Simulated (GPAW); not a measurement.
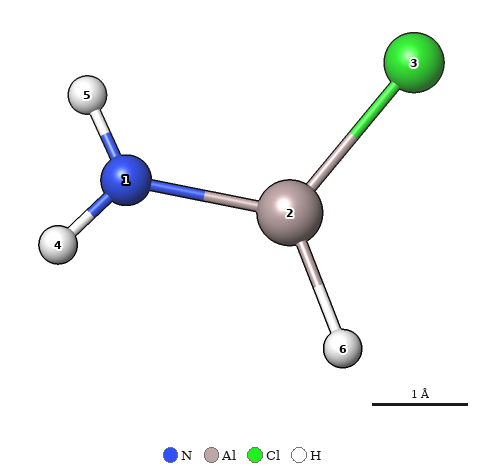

**Figure 1.** The structure (ball-and-stick view, seen at a tilt; atoms are numbered from 1 in the order of the input). Sticks mark near contacts. Bond lengths as drawn: Al–Cl 2.10 Å, Al–H 1.57 Å, Al–N 1.76 Å and H–N 1.01 Å.

**AlNH3Cl: property calculation**

The run: property calculation of AlNH3Cl. Method and program: PBE/real-space grid, RKS, scalar-relativistic datasets (GPAW 26.7.0).

The geometry comes from this level: PBE0-D4/def2-TZVP.

Output:
```
__  _  _
 | _ |_)|_||  |
 |__||  | ||/\| - 26.7.0

units:  Angstrom and eV
cores:  1
OpenMP: False

Versions:
  Python: 3.12.14
  ASE:    3.29.0
  Numpy:  2.5.5
  Scipy:  1.18.1
  Libxc:  7.0.0

Input parameters:
  mode=FD(),
  h=0.18,
  maxiter=150,
  xc=XC(name='PBE')

Diagonalizing LCAO Hamiltonian
Converting LCAO to fd mode
        .---------------------------.
       /|                           |
      / |                           |
     /  |                           |
    /   |                           |
   /    |                           |
  /     |                           |
 *      |                           |
 |      |            H              |
 |      |                           |
 |      |           Al              |
 |      |       H    Cl             |
 |      |        N                  |
 |      |       H                   |
 |      |                           |
 |      .---------------------------.
 |     /                           /
 |    /                           /
 |   /                           /
 |  /                           /
 | /                           /
 |/                           /
 *---------------------------*

Atoms  # Å, Bohr magnetons
|   | symbol |        x |        y |        z |    initial magnetic moments |
|---|--------|----------|----------|----------|-----------------------------|
| 0 |      N | 5.003200 | 6.702400 | 5.240100 | ( 0.0000,  0.0000,  0.0000) |
| 1 |     Al | 6.111900 | 6.377700 | 6.562500 | ( 0.0000,  0.0000,  0.0000) |
| 2 |     Cl | 7.047800 | 4.500000 | 6.604500 | ( 0.0000,  0.0000,  0.0000) |
| 3 |      H | 4.500000 | 7.566500 | 5.120100 | ( 0.0000,  0.0000,  0.0000) |
| 4 |      H | 4.781700 | 6.056400 | 4.500000 | ( 0.0000,  0.0000,  0.0000) |
| 5 |      H | 6.403300 | 7.441900 | 7.679900 | ( 0.0000,  0.0000,  0.0000) |

Unit cell  # Å
| periodic |         x |         y |         z |   lengths |    angles |
|----------|-----------|-----------|-----------|-----------|-----------|
|       no | 11.547800 |  0.000000 |  0.000000 | 11.547800 | 90.000000 |
|       no |  0.000000 | 12.066500 |  0.000000 | 12.066500 | 90.000000 |
|       no |  0.000000 |  0.000000 | 12.179900 | 12.179900 | 90.000000 |

Number of symmetries: 1
Symmetry operations  # r_c * U_cc + t_c -> r_c
|   | kind |            matrix            |
|---|------|------------------------------|
| 0 |  E   |  1, 0, 0,  0, 1, 0,  0, 0, 1 |

BZ-sampling:
  Number of BZ points: 1
  Number of IBZ points: 1

  Monkhorst-Pack size: [1, 1, 1]
  Monkhorst-Pack shift: [0, 0, 0]

K-points  # in reciprocal-cell coordinates
|   |                                coordinates |     weight |
|---|--------------------------------------------|------------|
| 0 | (  0.00000000,   0.00000000,   0.00000000) | 1.00000000 |

Uniform wave function grid shape: (np.int64(63), np.int64(67), np.int64(67))
Spin-components: 1 (collinear spins)
Bands:           15
Projectors:      24
Spin-degeneracy: 2
Datatype:        float64

  Storage: CPU
  Wave functions: 33_936_840 bytes (33_936_840 per core)

Parallelization:
  kpt:    1
  domain: 1
  band:   1

Density:
  Valence electrons: 18.0
  Components: 1
  Grid points: [64 68 68]
  Charge: 0.0  # |e|

Potential:
  Grid points: [64 68 68]

species:
  N:
    name:    Nitrogen
    Z:       7.0
    valence: 5
    core:    2
    charge:  0.0  # [|e|]
    file:    N.PBE.gz
    compensation charges:
      type: gauss
      rc: 0.18  # [Å]
      lmax: 2
    cutoffs:
      filter: 1.11  # [Å]
      core: 0.96  # [Å]
    projectors
    | kind |    occ | energy [eV] | rcut [Å] |
    |------|--------|-------------|----------|
    |   2s |  2.000 |     -18.583 |    0.603 |
    |   2p |  3.000 |      -7.089 |    0.529 |
    |    s |        |       8.629 |    0.603 |
    |    p |        |      20.123 |    0.529 |
    |    d |        |       0.000 |    0.577 |

    Using partial waves for N as LCAO basis

  Al:
    name:    Aluminium
    Z:       13.0
    valence: 3
    core:    10
    charge:  0.0  # [|e|]
    file:    Al.PBE.gz
    compensation charges:
      type: gauss
      rc: 0.34  # [Å]
      lmax: 2
    cutoffs:
      filter: 1.91  # [Å]
      core: 2.36  # [Å]
    projectors
    | kind |    occ | energy [eV] | rcut [Å] |
    |------|--------|-------------|----------|
    |   3s |  2.000 |      -7.753 |    1.085 |
    |   3p |  1.000 |      -2.712 |    1.085 |
    |    s |        |      19.459 |    1.085 |
    |    p |        |      24.499 |    1.085 |
    |    d |        |       0.000 |    1.085 |

    Using partial waves for Al as LCAO basis

  Cl:
    name:    Chlorine
    Z:       17.0
    valence: 7
    core:    10
    charge:  0.0  # [|e|]
    file:    Cl.PBE.gz
    compensation charges:
      type: gauss
      rc: 0.25  # [Å]
      lmax: 2
    cutoffs:
      filter: 1.40  # [Å]
      core: 1.49  # [Å]
    projectors
    | kind |    occ | energy [eV] | rcut [Å] |
    |------|--------|-------------|----------|
    |   3s |  2.000 |     -20.689 |    0.794 |
    |   3p |  5.000 |      -8.594 |    0.794 |
    |    s |        |       6.523 |    0.794 |
    |    p |        |      18.617 |    0.794 |
    |    d |        |       0.000 |    0.794 |

    Using partial waves for Cl as LCAO basis

  H:
    name:    Hydrogen
    Z:       1.0
    valence: 1
    core:    0
    charge:  0.0  # [|e|]
    file:    H.PBE.gz
    compensation charges:
      type: gauss
      rc: 0.15  # [Å]
      lmax: 2
    cutoffs:
      filter: 0.85  # [Å]
      core: 0.53  # [Å]
    projectors
    | kind |    occ | energy [eV] | rcut [Å] |
    |------|--------|-------------|----------|
    |   1s |  1.000 |      -6.494 |    0.476 |
    |    s |        |      20.717 |    0.476 |
    |    p |        |       0.000 |    0.476 |

    Using partial waves for H as LCAO basis

Reference energy: -20677.564652  # eV

eigensolver:
  PPCG
  Converge bands: occupied
  niter=2

density mixing:
  MSR1-Mixer
  Pratt-step length: 0.05
  Maximum mixing coefficient: 0.75
  Old densities: 10
  SVD Regularization: 0.005
  Good broyden scale: 1.0
  Trust region scale: 1.0
  Backstep threshold: 4.0
  History deletion threshold: 6.0
  Fourier metric: weight=20.0, sigma=0.015

occupation numbers:
  # Zero width

FastPoissonSolver using
    Stencil: 6*3+1=19 point O(h^6) finite-difference Laplacian
    FFT axes: []
    FST axes: [np.int64(0), np.int64(1), np.int64(2)]

xc functional:
  name: PBE with 2 nearest neighbor stencil
interpolation: tri-quintic # 5. degree polynomial

Initialization done in: 6.270 s

convergence criteria:
- Maximum [total energy] change in last 3 cyles: 0.0005 eV / valence electron
- Maximum integral of absolute [dens]ity change: 0.0001 electrons / valence electron
- Maximum integral of absolute [eigenst]ate change: 4e-08 eV^2 / valence electron
maximum number of iterations: 150

SCF iterations
|iter     |     time |      energy | eigst |  dens |
|---------|----------|-------------|-------|-------|
|iter:   1| 00:00:08 |  -30.547872 | +0.99 |       |
|iter:   2| 00:00:11 |  -29.723348 | -0.09 | -0.64 |
|iter:   3| 00:00:14 |  -26.865112 | +0.40 | -0.68 |
|iter:   4| 00:00:17 |  -26.793954 | -0.03 | -1.23 |
|iter:   5| 00:00:19 |  -26.784001 | -1.21 | -1.56 |
|iter:   6| 00:00:22 |  -26.785214 | -1.99 | -2.19 |
|iter:   7| 00:00:24 |  -26.785339c| -2.99 | -2.64 |
|iter:   8| 00:00:27 |  -26.785381c| -3.68 | -3.04 |
|iter:   9| 00:00:30 |  -26.785384c| -4.50 | -3.75 |
|iter:  10| 00:00:32 |  -26.785385c| -5.15 | -4.13c|
|iter:  11| 00:00:35 |  -26.785385c| -5.81 | -4.60c|
|iter:  12| 00:00:38 |  -26.785385c| -6.42 | -5.12c|
|iter:  13| 00:00:40 |  -26.785385c| -7.03 | -5.46c|
|iter:  14| 00:00:43 |  -26.785385c| -7.64c| -5.89c|

Converged in 14 steps
SCF loop duration: 36.938 s (2.638 s/step)
Energy contributions relative to reference atoms: (reference = -20677.564652)

Energy contributions:
  Kinetic:          31.533995
  Coulomb:         -33.244769
  Zero:              0.554779
  External:          0.000000
  Xc:              -25.629390
  Entropy:           0.000000
  Spinorbit:         0.000000
  ----------------------------
  Free energy:     -26.785385
  Extrapolated:    -26.785385

dipole moment: (-0.284542, 0.285708, -0.203476)  # |e|*Ang

Fermi level: -3.916
Eigenvalues  # (at kpt = [0.000, 0.000, 0.000])
| band index |      eig [eV] | occ [0-2] |
|------------|---------------|-----------|
|          0 |       -20.823 |     2.000 |
|          1 |       -20.093 |     2.000 |
|          2 |       -12.051 |     2.000 |
|          3 |       -11.111 |     2.000 |
|          4 |        -9.292 |     2.000 |
|          5 |        -8.265 |     2.000 |
|          6 |        -7.999 |     2.000 |
|          7 |        -7.550 |     2.000 |
|          8 |        -6.486 |     2.000 |
|          9 |        -1.347 |     0.000 |
|         10 |        -1.081 |     0.000 |
|         11 |        -0.289 |     0.000 |
|         12 |         0.515 |     0.000 |
|         13 |         0.654 |     0.000 |
|         14 |         1.106 |     0.000 |

Gap: 5.139 eV
Transition (v -> c):
  (s=0, k=0, n=8, [0.00, 0.00, 0.00]) -> (s=0, k=0, n=9, [0.00, 0.00, 0.00])
No difference between direct/indirect transitions
vacuum-level: 0.000  # V
Energy                  -26.78538 eV

Forces  # eV/Ang
|        x |        y |        z |
|----------|----------|----------|
|  0.03910 | -0.04572 | -0.01166 |  # N    0
|  0.13133 |  0.08362 |  0.23296 |  # Al   1
|  0.11304 | -0.25635 |  0.00874 |  # Cl   2
| -0.19646 |  0.31436 | -0.05759 |  # H    3
| -0.09504 | -0.22113 | -0.28221 |  # H    4
|  0.02074 |  0.08477 |  0.08716 |  # H    5

Force computation time: 0.111  # s
Forces (eV/Ang)
N     0.0391   -0.0457   -0.0117
Al    0.1313    0.0836    0.2330
Cl    0.1130   -0.2563    0.0087
H    -0.1965    0.3144   -0.0576
H    -0.0950   -0.2211   -0.2822
H     0.0207    0.0848    0.0872
Dipole: 2.169 D
HOMO: -6.486 eV
LUMO                    -1.347 eV
Gap = 5.139 eV
```

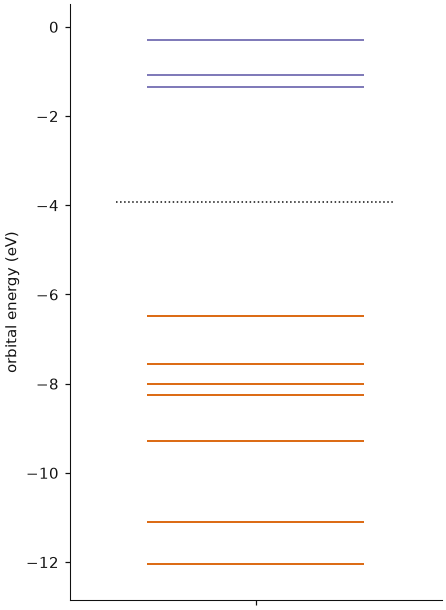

**Figure 2.** Orbital energies near the frontier; the dotted line parts filled from empty levels, and levels within 0.02 eV of each other stand side by side. Highest filled −6.49 eV, lowest empty −1.35 eV, 5.14 eV apart.

This output came from the following input.

Input file (gs.py):
```python
import numpy as np
from ase.io import read
from ase.units import Debye
from gpaw import GPAW

# Set up the molecule
system = read('gs.xyz')
system.center(vacuum=4.5)

# Calculator
calc = GPAW(mode='fd', h=0.18, maxiter=150, xc='PBE', txt='-')
system.calc = calc

energy = system.get_potential_energy()
print(f'Energy                  {energy:.5f} eV')
forces = system.get_forces()
print('Forces (eV/Ang)')
for symbol, f in zip(system.symbols, forces):
    print(f'{symbol:2} {f[0]:9.4f} {f[1]:9.4f} {f[2]:9.4f}')
dipole = system.get_dipole_moment() / Debye
print(f'Dipole: {np.linalg.norm(dipole):.3f} D')
homo, lumo = calc.get_homo_lumo()
print(f'HOMO: {homo:.3f} eV')
print(f'LUMO                    {lumo:.3f} eV')
print(f'Gap = {lumo - homo:.3f} eV')
```

File gs.xyz:
```
6

N     -0.631100     0.250900    -0.718800
Al     0.477600    -0.073800     0.603600
Cl     1.413500    -1.951500     0.645600
H     -1.134300     1.115000    -0.838800
H     -0.852600    -0.395100    -1.458900
H      0.769000     0.990400     1.721000
```

Launch command:
```bash
python3 -u gs.py | tee gs.out
```

Key numbers:

| quantity | value |
| --- | --- |
| outcome | converged |
| energy relative to the program's reference atoms | −26.7854 eV |
| largest force | 0.375 eV/Å |
| HOMO | −6.49 eV |
| LUMO | −1.35 eV |
| dipole moment | 2.17 D |
| hardware | 1 thread of Intel Xeon @ 2.70GHz, 189 GiB of memory available, shared host |
| wall time | 44 s |
| peak memory | 0.75 GiB |
